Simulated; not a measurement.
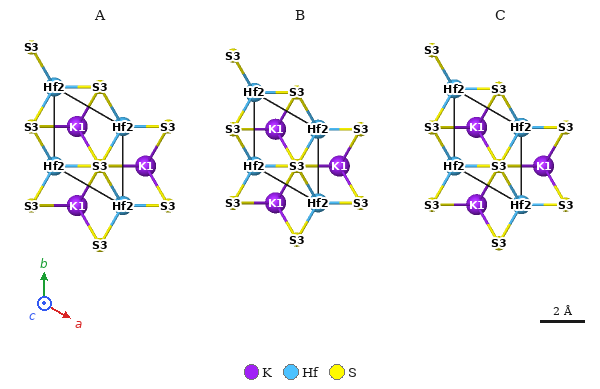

3 geometries from one relaxation of crystalline KHfS$_{2}$ (a generated structure, set up in P-6m2) (coarse preliminary run), in shuffled order. A ball-and-stick model of the cell of the calculation, seen along the c axis.

The calculation used DFT PBE, scalar-relativistic, plane waves, PAW. Settings: plane-wave cutoff 420 eV; k-point mesh 6 × 6 × 4; occupations gaussian; smearing width 0.1 eV; no spin polarisation; cell and atoms relaxed; force threshold 0.04 eV/Å; at most 70 steps.

### Put them in the order of the run, from the start to the converged end.

B, C, A. They are steps 0, 1, 4, at +0.984 eV per cell of the calculation, +0.123 eV per cell of the calculation relative to the last. The largest moves relative to the cell, 0.20 Å, are those of S atoms. K and Hf stay in place. The drawn cell changes as follows: a = b 3.394 → 3.645 Å (+7.4 %), c 7.241 → 7.649 Å (+5.6 %); the volume changes by +21.9 %. Near-neighbour distances that change, for instance: K–S 2.774 → 3.098 Å, K–K 3.394 → 3.645 Å, Hf–Hf 3.394 → 3.645 Å, Hf–S 2.566 → 2.615 Å. Bond angles that change, for instance: S–Hf–S 80.4° → 72.8°, K–S–Hf 175.2° → 169.2°, S–Hf–S 82.8° → 88.4°. The space group stays P-6m2 (No. 187). After 3 accepted moves (4 points after the start) the energy has fallen by 0.984 eV per cell of the calculation. The largest force component goes from 1.8 to 0.032 eV/Å. Pressure: 15.72 GPa at the start and 0.12 GPa at the end. The SCF was repeated once at an unchanged geometry on a basis and grid sized afresh for the cell, which shifted the energy by 2.9 meV per cell of the calculation at most. The run took 25 s on 1 thread of Arm Neoverse V2, with other jobs on the host, peak memory 0.36 GiB.
